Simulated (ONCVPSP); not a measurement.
**An ONCV potential for oxygen, from input to tests**

Task: generate the file, and judge it by its errors in other configurations, its logarithmic derivatives, its ghosts and its cutoff.

Program: ONCVPSP 4.0.1. Reference atom: PBE, scalar-relativistic, spherical and spin-unpolarised. All values are calculated.

## Step 1: Settings

The settings as typed:

| Property | Result |
| --- | --- |
| element | oxygen (O, Z = 8) |
| type | optimised norm-conserving Vanderbilt (ONCV) |
| frozen core | [He] |
| valence charge | 6 |
| reference configuration | 2s2 2p4 |
| partial waves | 2s: rc 0.60 bohr, ncon 4, nbas 7, qcut 9.6 1/bohr, 2 projectors, debl 1.3 Ha; 2p: rc 1.55 bohr, ncon 4, nbas 9, qcut 8.7 1/bohr, 2 projectors, debl 0.4 Ha; d scattering state at 0.35 Ha: rc 1.45 bohr, ncon 4, nbas 9, qcut 7 1/bohr, 2 projectors, debl 3.6 Ha |
| local potential | polynomial inside 0.40 bohr (lpopt 5, dvloc0 -1 Ha) |
| core correction | Teter function, fcfact 1.5, rcfact 1.15 |

An earlier all-electron run gives the scale for the radii.

All-electron outer shells of the reference configuration (PBE, scalar-relativistic, ld1.x):

```tsv
shell	level (eV)	outermost node (bohr)	outermost maximum (bohr)
1s	-514.70	–	0.13
2s	-23.96	0.28	0.87
2p	-9.03	–	0.82
```

## Step 2: The generation run

O.dat reads:

```
# ATOM AND REFERENCE CONFIGURATION
# atsym  z   nc   nv     iexc    psfile
  O 8.00    1    2        4      upf
#
#   n    l    f
    1    0    2.00
    2    0    2.00
    2    1    4.00
#
# PSEUDOPOTENTIAL AND OPTIMIZATION
# lmax
    2
#
#   l,   rc,      ep,       ncon, nbas, qcut
    0    0.60    0.00    4    7    9.60
    1    1.55    0.00    4    9    8.70
    2    1.45    0.35    4    9    7.00
#
# LOCAL POTENTIAL
# lloc, lpopt,  rc(5),   dvloc0
    4    5    0.40   -1.00
#
# VANDERBILT-KLEINMAN-BYLANDER PROJECTORs
# l, nproj, debl
    0    2    1.30
    1    2    0.40
    2    2    3.60
#
# MODEL CORE CHARGE
# icmod, fcfact, rcfact
    3    1.50    1.15
#
# LOG DERIVATIVE ANALYSIS
# epsh1, epsh2, depsh
   -2.00    5.00    0.02
#
# OUTPUT GRID
# rlmax, drl
    6.00    0.01
#
# TEST CONFIGURATIONS
# ncnf
    4
# nvcnf
#   n    l    f
    2
    2    0    2.00
    2    1    3.00
#
    2
    2    0    2.00
    2    1    2.00
#
    2
    2    0    2.00
    2    1    1.00
#
    2
    2    0    1.00
    2    1    4.00
#
```

Started as:

```sh
$ oncvpsp.x < O.dat > O.out
```

Output in O.out (without the consistency checks and plot data):

```text
ONCVPSP  (Optimized Norm-Conservinng Vanderbilt PSeudopotential)
scalar-relativistic version 4.0.1

#   n    l    f        energy (Ha)
    1    0    2.00    -1.8914769E+01
    2    0    2.00    -8.8057190E-01
    2    1    4.00    -3.3186936E-01

Reference configufation results
  iterations    20
  all-electron total energy (Ha)   -7.50018258D+01

Begin loop to  construct optimized pseudo wave functions
and semi-local pseudopoentials for all angular momenta

   Wellstate for l =  0  n =  3
     eigenvalue =   0.4194
     asymptotic potential =   0.9194
     half-point radius =  3.8266

Calculating optimized projector #   1

 for l=   0

    Fraction of norm inside rc  0.113927
    Optimizing pswf for qcut=   9.58 a_B^-1,  ecut=  45.93 Ha
    Residual kinetic energy error=  4.01D-03 Ha

    Energy error per electron        Cutoff
         Ha          eV             Ha
         0.01000     0.27211       28.00
         0.00100     0.02721      266.84
         0.00010     0.00272      344.73
         0.00001     0.00027      498.47

Calculating optimized projector #   2

 for l=   0

    Fraction of norm inside rc  0.022516
    Optimizing pswf for qcut=   9.58 a_B^-1,  ecut=  45.93 Ha
    Residual kinetic energy error=  6.10D-04 Ha

    Energy error per electron        Cutoff
         Ha          eV             Ha
         0.01000     0.27211       20.82
         0.00100     0.02721       39.74
         0.00010     0.00272      412.88
         0.00001     0.00027      501.62

   Wellstate for l =  1  n =  3
     eigenvalue =   0.0681
     asymptotic potential =   0.5681
     half-point radius = 16.2064

Calculating optimized projector #   1

 for l=   1

    Fraction of norm inside rc  0.727129
    Optimizing pswf for qcut=   8.69 a_B^-1,  ecut=  37.77 Ha
    Residual kinetic energy error=  2.40D-06 Ha

    Energy error per electron        Cutoff
         Ha          eV             Ha
         0.01000     0.27211       21.02
         0.00100     0.02721       26.93
         0.00010     0.00272       31.58
         0.00001     0.00027       35.22

Calculating optimized projector #   2

 for l=   1

    Fraction of norm inside rc  0.024019
    Optimizing pswf for qcut=   8.69 a_B^-1,  ecut=  37.77 Ha
    Residual kinetic energy error=  1.85D-07 Ha

    Energy error per electron        Cutoff
         Ha          eV             Ha
         0.01000     0.27211       11.08
         0.00100     0.02721       19.47
         0.00010     0.00272       26.05
         0.00001     0.00027       31.14

   Wellstate for l =  2  n =  3
     eigenvalue =   0.3500
     asymptotic potential =   0.8500
     half-point radius =  6.5142

   Wellstate for l =  2  n =  5
     eigenvalue =   3.9500
     asymptotic potential =   4.4500
     half-point radius =  3.2338

Calculating optimized projector #   1

 for l=   2

    Fraction of norm inside rc  0.008179
    Optimizing pswf for qcut=   7.00 a_B^-1,  ecut=  24.53 Ha
    Residual kinetic energy error=  8.52D-07 Ha

    Energy error per electron        Cutoff
         Ha          eV             Ha
         0.01000     0.27211        1.44
         0.00100     0.02721        5.26
         0.00010     0.00272       11.96
         0.00001     0.00027       18.40

Calculating optimized projector #   2

 for l=   2

    Fraction of norm inside rc  0.148982
    Optimizing pswf for qcut=   7.00 a_B^-1,  ecut=  24.53 Ha
    Residual kinetic energy error=  5.77D-04 Ha

    Energy error per electron        Cutoff
         Ha          eV             Ha
         0.01000     0.27211       16.09
         0.00100     0.02721       23.06
         0.00010     0.00272       40.86
         0.00001     0.00027      140.65

Construct Vanderbilt / Kleinmman-Bylander projectors

B matrix Hermiticity error, ll=   0
   1   2    4.5551E-05

  Orthonormal projector coefficients -1.3639E+02  1.4017E+01

B matrix Hermiticity error, ll=   1
   1   2    6.5678E-06

  Orthonormal projector coefficients -1.1086E+01 -1.9632E+00

B matrix Hermiticity error, ll=   2
   1   2   -1.9759E-05

  Orthonormal projector coefficients -3.4420E+01 -2.2947E+00

Model core correction analysis
  based on d2Exc/dn_idn_j

d2excae - all-electron derivatives

   -5.340139D-02   -4.550065D-02
   -4.550282D-02   -4.343596D-02

d2excps - pseudofunction derivatives with no core correction

   -5.172045D-02   -4.745089D-02
   -4.745198D-02   -4.479360D-02

rms 2nd derivative error    1.751527E-03

rmatch, rhocmatch    0.3921    9.3747

Teter function model core charge with specified parameters

d2excps - pseudofunction derivatives with core correction

   -5.130135D-02   -4.725686D-02
   -4.725761D-02   -4.469481D-02

rms 2nd derivative error    1.743445E-03

Pseudoatom total energy  -15.636845

Diagnostic tests using Vanderbilt-Kleinman-Bylander pseudopotentials
  1 or more projectors used as specified by nproj input data

   l    rcore       rmatch      e in        delta e   norm test  slope test

   0   0.6031116   0.6214234  -0.8805719   0.0000128   1.0000639   1.0000452
   0   0.6031116   0.6214234   0.4194281   0.0001216   1.0003017   1.0003017

   1   1.5519534   1.5990740  -0.3318694  -0.0000025   1.0000364   1.0000448
   1   1.5519534   1.5990740   0.0681306  -0.0000007   1.0000726   1.0000726

   2   1.4531180   1.4972378   0.3500000   0.0000116   0.9999835   0.9999835
   2   1.4531180   1.4972378   3.9500000   0.0000192   0.9999737   0.9999737

 Testing for bound ghosts
   n   l    E NL Schr. Eq   E Basis Diag.   E Cutoff

       0                      -14.700119    509.62  WARNING - GHOST(-)
   1   0       -0.880559       -0.487803    509.62

   2   1       -0.331872       -0.328965    163.90

       2                       -8.511166    208.19  WARNING - GHOST(-)

 Testing for highly-localized positive-energy ghosts
       l    <radius>/rc     E Basis Diag.   E Cutoff

       0        0.831151      228.486830    509.62  WARNING - GHOST(+)

Test configuration 0

   n   l     f        eae           eps        diff
   1   0  2.0000  -18.91476935
   2   0  2.0000   -0.88057190   -0.88055912    1.28D-05
   2   1  4.0000   -0.33186936   -0.33187182   -2.47D-06

    Total energies and differences
      AE_ref= -7.50018258D+01  AE_tst= -7.50018258D+01  dif=  0.00D+00
      PS_ref= -1.56368452D+01  PS_tst= -1.56368452D+01  dif=  1.07D-14
      PSP excitation error= -1.07D-14

Test configuration 1

   n   l     f        eae           eps        diff
   1   0  2.0000  -19.60819054
   2   0  2.0000   -1.45761465   -1.45733560    2.79D-04
   2   1  3.0000   -0.89851879   -0.89525019    3.27D-03

    Total energies and differences
      AE_ref= -7.50018258D+01  AE_tst= -7.43980121D+01  dif=  6.04D-01
      PS_ref= -1.56368452D+01  PS_tst= -1.50341662D+01  dif=  6.03D-01
      PSP excitation error=  1.13D-03

Test configuration 2

   n   l     f        eae           eps        diff
   1   0  2.0000  -20.49678569
   2   0  2.0000   -2.14418580   -2.13959044    4.60D-03
   2   1  2.0000   -1.58911092   -1.57408623    1.50D-02

    Total energies and differences
      AE_ref= -7.50018258D+01  AE_tst= -7.31637494D+01  dif=  1.84D+00
      PS_ref= -1.56368452D+01  PS_tst= -1.38080507D+01  dif=  1.83D+00
      PSP excitation error=  9.28D-03

Test configuration 3

   n   l     f        eae           eps        diff
   1   0  2.0000  -21.56493167
   2   0  2.0000   -2.92121457   -2.90420313    1.70D-02
   2   1  1.0000   -2.38713604   -2.34558747    4.15D-02

    Total energies and differences
      AE_ref= -7.50018258D+01  AE_tst= -7.11841145D+01  dif=  3.82D+00
      PS_ref= -1.56368452D+01  PS_tst= -1.18551228D+01  dif=  3.78D+00
      PSP excitation error=  3.60D-02

Test configuration 4

   n   l     f        eae           eps        diff
   1   0  2.0000  -19.61220693
   2   0  1.0000   -1.46270236   -1.46572776   -3.03D-03
   2   1  4.0000   -0.90252812   -0.90369594   -1.17D-03

    Total energies and differences
      AE_ref= -7.50018258D+01  AE_tst= -7.38383737D+01  dif=  1.16D+00
      PS_ref= -1.56368452D+01  PS_tst= -1.44721063D+01  dif=  1.16D+00
      PSP excitation error= -1.29D-03
```

Run time: 4 s. Hardware: 1 thread of AMD EPYC 7B13, shared host.

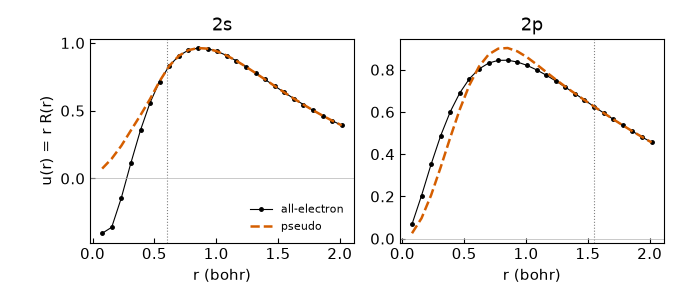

Bound waves of the atom and their pseudo partners (2s, 2p), with the matching radii dotted. The curves join 26 sampled radii.

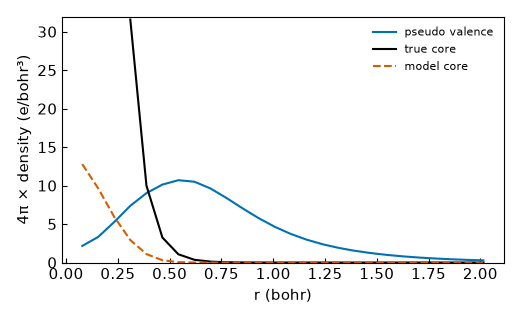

Valence density, true core and model core. The true core is left out near the nucleus, where the program caps it.

## Step 3: Transferability, from the output's test configurations

Energies count from the reference configuration 2s2 2p4; the error is all-electron less pseudo.

| valence configuration | charge | ΔE all-electron (eV) | error AE − PS (meV) |
| --- | --- | --- | --- |
| 2s2 2p3 | +1 | 16.430 | +31 |
| 2s2 2p2 | +2 | 50.017 | +253 |
| 2s2 2p1 | +3 | 103.886 | +980 |
| 2s1 2p4 | +1 | 31.659 | -35 |

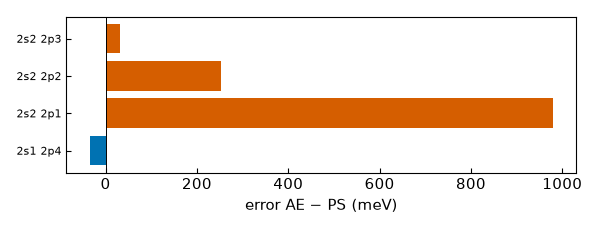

Error of the potential in each test configuration.

## Step 4: Logarithmic derivatives

Taken from the files of the generation run. The phase is arctan(r·R′/R) of the radial function R, unwrapped, with energies in Ha. A pole is an energy at which the radial function vanishes at the test radius. The pseudo phase is shifted by a multiple of π to meet the all-electron one at the reference energy. Levels narrower than the energy grid can be missing from the poles. The last column is the largest difference on the grid between −0.5 and +0.5 Ha.

| channel | radius (bohr) | reference (Ha) | poles AE | poles PS | window around the reference with phases within 0.05 rad (Ha) | largest difference near zero (rad) |
| --- | --- | --- | --- | --- | --- | --- |
| s | 0.61 | -0.88 | none | none | the whole range | 0.000 |
| p | 1.57 | -0.33 | 0.35 | 0.35 | below 2.1 | 0.000 |
| d | 1.47 | 0.35 | none | none | the whole range | 0.000 |

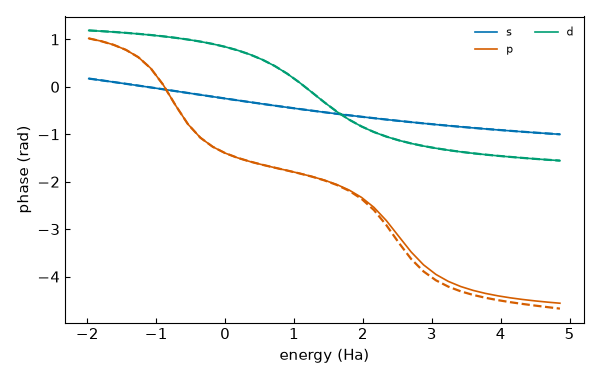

Phases by channel: all-electron solid, pseudo dashed.

## Step 5: Convergence and ghost test

From the same output: the cutoffs (Ha) at which the residual kinetic energy of the hardest occupied pseudo-wave falls to 1 and 0.1 mHa per electron are 267 Ha and 345 Ha.

The program's own ghost test: GHOST(-) flagged for s at -400.0 eV, d at -231.6 eV; GHOST(+) flagged for s at 6217.4 eV.

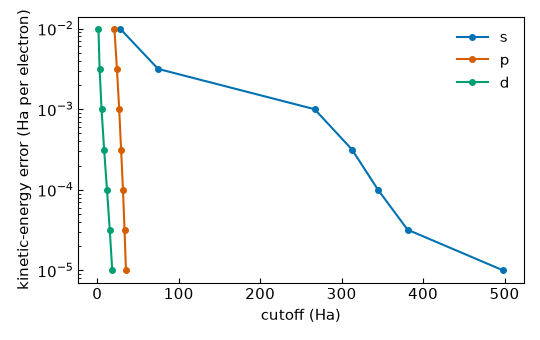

Convergence profile of the first projector's wave in each channel.

## Step 6: Outcome

```
                                                quantity                             value
  cutoffs for 1 and 0.1 mHa per electron, occupied waves                 267 Ha and 345 Ha
                                            bound ghosts  s at -400.01 eV, d at -231.60 eV
                                          GHOST(+) flags                      s at 6217 eV
                            largest test error (AE − PS)             +980 meV, for 2s2 2p1
largest phase difference near zero energy, channels read                         0.000 rad
 rms error of d²Exc/dn², without and with the model core                 1.75 and 1.74 mHa
```

It has a bound ghost (s, d), a state that the atom doesn't have, and that rules the file out. The worst unpolarised test, 2s2 2p1, is off by 980 meV on 103.9 eV; by total energies transferability rates as poor. That test lies far up in energy; among those under 40 eV, nearer to bonding, the largest error is 35 meV. By its cutoff, 267 Ha for the looser tolerance, it is very hard. At the looser tolerance the 2s wave is the slowest; 2p needs 27 Ha. Near zero energy the phases of the channels with partial waves agree within 0.001 rad. The program also flags highly localised states, GHOST(+) (s). All of this concerns the isolated atom, not yet a solid.
